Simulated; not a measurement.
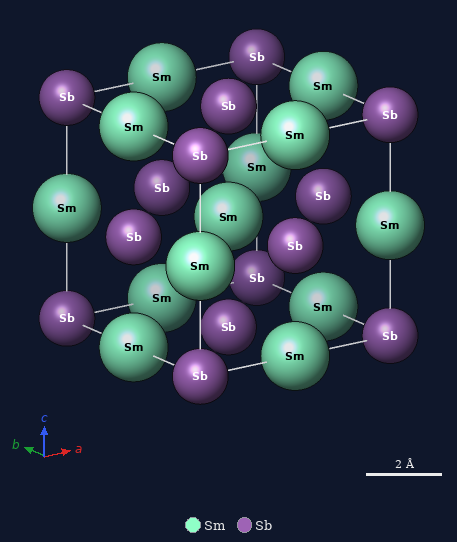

*The structure (spheres-only view of the cell 4 times as large as that of the calculation, set on its symmetry axes, seen at an oblique angle).*

## Single-point calculation, with input and output: SmSb (part 1 of 2)

- system: SmSb (2 atoms in the cell)
- method: DFT PBE+U by linear response, scalar-relativistic, plane waves, PAW, spin-polarised

The run did not end well. It belongs to a series of runs on one base structure; here: U by self-consistent.

### Input file
```yaml
crystal:
  lattice:
    - [0.0, 3.1339996571, 3.1339996571]
    - [3.1339996571, 0.0, 3.1339996571]
    - [3.1339996571, 3.1339996571, 0.0]
  atoms:
    - { symbol: Sm, position: [0.5, 0.5, 0.5], spin: 5.0 }
    - { symbol: Sb, position: [0.0, 0.0, 0.0] }
basis:
  ecutwfc: 420
  ecutrho_ratio: 4
kpoints:
  mp_grid: { grid: [8, 8, 8] }
hamiltonian:
  xc: pbe
  hubbard:
    sites: [{ species: Sm, l: f, u_eff: self-consistent, starting_u: 6.0 }]
    lr: { qmesh: [2, 2, 2], max_cycles: 8 }
scf:
  occupations: { method: gaussian, width: 0.05 }
output:
  forces: true
  stress: true
  eigenvalues: true
  populations: true
  hubbard: { sites: [{ species: Sm, l: f }] }
  dos: { projected: true, de: 0.02 }
  write_density: true
  write_potential: true
  elf: true
  volumetric_format: npy
magnetization:
  spin_polarized: true
checkpoint:
  read: start.run
  write: ck
  compress: false
  write_wavefunctions: false
  write_every: 100000
```

Run on 4 threads of Intel Xeon (Sapphire Rapids), 16 GiB of memory available, shared host.

Launch command:
```bash
dft run input.yaml --threads 4 --pin off --max-ram 6144MiB --backend cpu --events-out ev --progress --plain --runs-dir out
```

### The program's output
```
Warning: output.stress: scf.convergence.dr2_threshold = 1e-7 eV (the SCF's general default) is looser than the 2e-10 eV advised for a printed stress (1e-10 eV for each atom of the cell: 2). What an SCF threshold leaves in a stress goes as its square root, and in the free energy as the threshold itself, and one threshold admits the most on a small cell: of the crystals measured, under no hybrid functional and no lock of the moments, on runs that ended without the residual-converged pass, on stresses that held no estimate of that error, the worst erred by over 100 MPa in a component at 1e-7 eV an atom and by under 5 at 1e-10. Set scf.convergence.dr2_threshold to 2e-10 eV or tighter. The threshold is an SCF's pass mark: one that does not reach it within its budget of iterations ends unconverged, or closes short of it on a stop that the run arms, and scf.convergence.dr2_threshold's page says what that costs each kind of run
Warning: checkpoint.read: the saved state's DFT+U term is not this run's: `term`: saved at its own U and V, current at U and V computed by this input's settings. As far as this difference goes, the run starts from the state. It converges under its own deck, and can end on the saved state's solution where another lies lower in energy: compare its result with that of a run that reads no state
Sm: projections on atomic orbitals take those of the free atom [Kr 4d10] 4f6 5s2 5p6 5d0 6s2, of charge +0.00 (hamiltonian.pseudopotentials.projection_atoms); the dataset's partial waves leave at most 1.0e-3 of an orbital's norm unspanned inside its sphere
Sb: projections on atomic orbitals take those of the free atom [Kr] 4d10 5s2 5p3, of charge +0.00 (hamiltonian.pseudopotentials.projection_atoms); the dataset's partial waves leave at most 3.6e-6 of an orbital's norm unspanned inside its sphere
Engine: dft, x86_64-unknown-linux-gnu
Pseudopotentials: kind: paw
Pseudopotential: Sm, paw, valence charge 16, recommended cutoff 420 eV (normal), Sm.paw
Pseudopotential: Sb, paw, valence charge 15, recommended cutoff 420 eV (normal), Sb.paw
Functional definition: PBE
  parameter kappa = 0.804
  parameter beta = 0.06672455060314922
  exchange = pbe_x(kappa = kappa, mu = beta*pi^2/3)
  correlation = pbe_c(beta = beta)
davidson cushion auto → on  (block headroom 4 < Hubbard manifold empty extent 5; pin scf.eigensolver.cushion to override)
LR-U cycle 1: input U_eff = [6.000] eV
Crystal: 2 atoms, lattice volume = 61.564 Å³
Basis set: ecut = 420 eV, 1243 PW (Γ), exchange–correlation on 60×60×60 points (8 copies of the dense FFT grid, shifted against one another)
Bands: 22, of which v1, the nominal top of the filled ones, is band 16 counted from 1 (15 counted from 0)
Symmetry: 48 space group operations
Space group: Fm-3m (ITA 225), of the structure as read, at distance tolerance 3.9e-5 Å
Magnetic group: BNS 225.116 (UNI 1618), of the structure as read, at distance tolerance 3.9e-5 Å
k-points: 29 of 512
Non-local potential: Sm, projectors of the file, l = 0: 3, l = 1: 2, l = 2: 2, l = 3: 3
Non-local potential: Sb, projectors of the file, l = 0: 2, l = 1: 2, l = 2: 2, l = 3: 2
PAW form: soft (Blöchl's): semilocal exchange-correlation on the pseudo side does not see the compensation charge
PAW one-centre angular grid: Sm, 590 points (default); XC on 64 Gauss nodes
PAW one-centre angular grid: Sb, 590 points (default); XC on 64 Gauss nodes
Initial density: read from a saved state, or passed on in memory by an earlier SCF of this step, an earlier step, the calling program or the single point that the run made first
Starting moments: Σ|m| = 5 μB on 1 of 2 sites; this step starts from the density that it was given
Initial wavefunctions: pseudopotential atomic-orbital guess
Functional: x = pbe(κ = 0.804, μ = 0.2195149727645171), c = pbe(β = 0.06672455060314922)
iter 1 solved again at ethr=7.37e-5 eV; its pass at ethr=1.00e-1 eV (dr2=2.28e-2 eV) is discarded
SCF iter   1: F=—  HF=-14729.902343 eV  |F-HF|=—  |Δ(HF+E_count)|=         —  Δρ=2.96e-3 (↑2.96e-3 ↓1.15e-3)  dr2=6.11e-3  dr2_m=1.67e-3  M=5.804 μB ∫|m|=5.922 μB  β_m=0.30  ethr=7.37e-5  ⟨swp⟩=8.4  Hψ=9932  notcnv=0
preconditioner: auto → Kerker (q_TF=auto, 2.433 Å⁻¹)  [metal: Δε(μ)=0.044 eV  Ē_g=12.344 eV  σ=0.050 eV  W_gap=0.45  n_scr=14 (ndim 8)  ℏωp=20.6 eV  f_vac=0.000  D(μ)=2.38/eV (n_scr^D=14)]
spin=Collinear: Kerker preconditioning applied to the charge; magnetization (m = ρ↑ − ρ↓) channel mixes plain (no charge-response kernel on spin).
iter 2 solved again at ethr=1.19e-6 eV; its pass at ethr=1.97e-5 eV (dr2=3.68e-4 eV) is discarded
SCF iter   2: F=—  HF=-14729.902220 eV  |F-HF|=—  |Δ(HF+E_count)|=   1.23e-4  Δρ=7.52e-4 (↑6.65e-4 ↓7.52e-4)  dr2=3.64e-4  dr2_m=2.44e-4  M=5.813 μB ∫|m|=5.935 μB  β_m=0.32  ethr=1.19e-6  ⟨swp⟩=2.9  Hψ=5588  notcnv=0  defer=2
SCF iter   3: F=—  HF=-14729.902452 eV  |F-HF|=—  |Δ(HF+E_count)|=   2.33e-4  Δρ=6.06e-4 (↑6.06e-4 ↓5.97e-4)  dr2=3.81e-4  dr2_m=1.60e-4  M=5.804 μB ∫|m|=5.934 μB  β_m=0.54  ethr=1.17e-6  ⟨swp⟩=2.1  Hψ=2511  notcnv=0
SCF iter   4: F=—  HF=-14729.902750 eV  |F-HF|=—  |Δ(HF+E_count)|=   2.98e-4  Δρ=2.57e-4 (↑2.57e-4 ↓1.00e-4)  dr2=1.98e-5  dr2_m=1.34e-5  M=5.788 μB ∫|m|=5.938 μB  β_m=0.77  ethr=1.17e-6  ⟨swp⟩=3.2  Hψ=2810  notcnv=0
SCF iter   5: F=—  HF=-14729.902770 eV  |F-HF|=—  |Δ(HF+E_count)|=   2.02e-5  Δρ=6.77e-5 (↑6.77e-5 ↓5.20e-5)  dr2=2.66e-6  dr2_m=1.24e-6  M=5.788 μB ∫|m|=5.939 μB  β_m=0.81  ethr=6.39e-8  ⟨swp⟩=4.0  Hψ=3263  notcnv=0
SCF iter   6: F=—  HF=-14729.902773 eV  |F-HF|=—  |Δ(HF+E_count)|=   2.89e-6  Δρ=3.15e-5 (↑3.15e-5 ↓1.17e-5)  dr2=4.58e-7  dr2_m=1.94e-7  M=5.786 μB ∫|m|=5.939 μB  β_m=0.91  ethr=8.58e-9  ⟨swp⟩=3.6  Hψ=3217  notcnv=0
SCF iter   7: F=—  HF=-14729.902773 eV  |F-HF|=—  |Δ(HF+E_count)|=   1.45e-7  Δρ=6.49e-6 (↑6.49e-6 ↓3.38e-6)  dr2=2.89e-8  dr2_m=8.67e-9  M=5.786 μB ∫|m|=5.940 μB  β_m=0.95  ethr=1.48e-9  ⟨swp⟩=3.1  Hψ=2807  notcnv=0
SCF iter   8: F=—  HF=-14729.902773 eV  |F-HF|=—  |Δ(HF+E_count)|=   2.00e-8  Δρ=2.44e-6 (↑2.44e-6 ↓9.67e-7)  dr2=5.59e-9  dr2_m=6.19e-10  M=5.785 μB ∫|m|=5.940 μB  β_m=0.98  ethr=9.32e-11  ⟨swp⟩=4.2  Hψ=3666  notcnv=0
SCF iter   9: F=—  HF=-14729.902773 eV  |F-HF|=—  |Δ(HF+E_count)|=  1.18e-10  Δρ=4.22e-7 (↑4.22e-7 ↓3.32e-7)  dr2=4.89e-10  dr2_m=6.68e-12  M=5.785 μB ∫|m|=5.940 μB  β_m=0.99  ethr=1.80e-11  ⟨swp⟩=2.7  Hψ=2660  notcnv=0
SCF iter  10: F=—  HF=-14729.902773 eV  |F-HF|=—  |Δ(HF+E_count)|=  1.04e-10  Δρ=1.60e-7 (↑1.60e-7 ↓9.28e-8)  dr2=5.52e-11  dr2_m=2.42e-12  M=5.785 μB ∫|m|=5.940 μB  β_m=0.99  ethr=1.58e-12  ⟨swp⟩=3.7  Hψ=2761  notcnv=0
SCF iter  11: F=-14729.902773 eV  HF=-14729.902773 eV  |F-HF|=3.64e-12  |Δ(HF+E_count)|=  1.09e-11  Δρ=3.76e-8 (↑3.43e-8 ↓3.76e-8)  dr2=3.62e-12  dr2_m=9.88e-14  M=5.785 μB ∫|m|=5.940 μB  ethr=1.00e-12  ⟨swp⟩=2.0  Hψ=2451  notcnv=0
SCF 1 converged in 11 iterations: F = -14729.902773 eV  dr2 = 3.62e-12
  greatest PAW one-centre occupation: 0.995 electrons in one spin orbital (limit 2), on the Sb atom at site 1 (counted from 0), in its partial waves of l = 2
NSCF: frozen V_eff on 29 k-points
NSCF: frozen V_eff on 130 k-points
DFPT response loops at q = (0, 0, -0.5) (fractional): preconditioner auto → Kerker (q_TF=auto, 2.433 Å⁻¹) (partly filled bands, converged f_vac=0.000); β = 1.00, the filter's whole step (`scf.mixing.beta` (0.30) is not read by the response loops under this deck's `scf.mixing.preconditioner`; to damp them name `kerker` or `kerker_dos`, under which they read `scf.mixing.beta`, and type it under 1.00, their step now; both keys bind the ground state too); Broyden in place of MSR1
NSCF: frozen V_eff on 118 k-points
DFPT response loops at q = (0, -0.5, -0.5) (fractional): mixed as the last ones told, above
NSCF: frozen V_eff on 29 k-points
DFPT response loops at q = (0, 0, 0) (fractional): mixed as the last ones told, above
LR-U cycle 1: largest |computed − input| of the U and V asked for = 1.0786 eV
LR-U cycle 2: input U_eff = [7.079] eV
Initial density: handed on by an earlier stage of this run
Initial wavefunctions: pseudopotential atomic-orbital guess (no wavefunctions were taken with the density)
iter 1 solved again at ethr=5.23e-4 eV; its pass at ethr=1.00e-1 eV (dr2=1.62e-1 eV) is discarded
```

Timing: the run behind this (2 atoms in its input) lasted 2.1 min of wall time on 4 threads of Intel Xeon Platinum 8488C (Sapphire Rapids). The machine was shared, and the program was a development build.
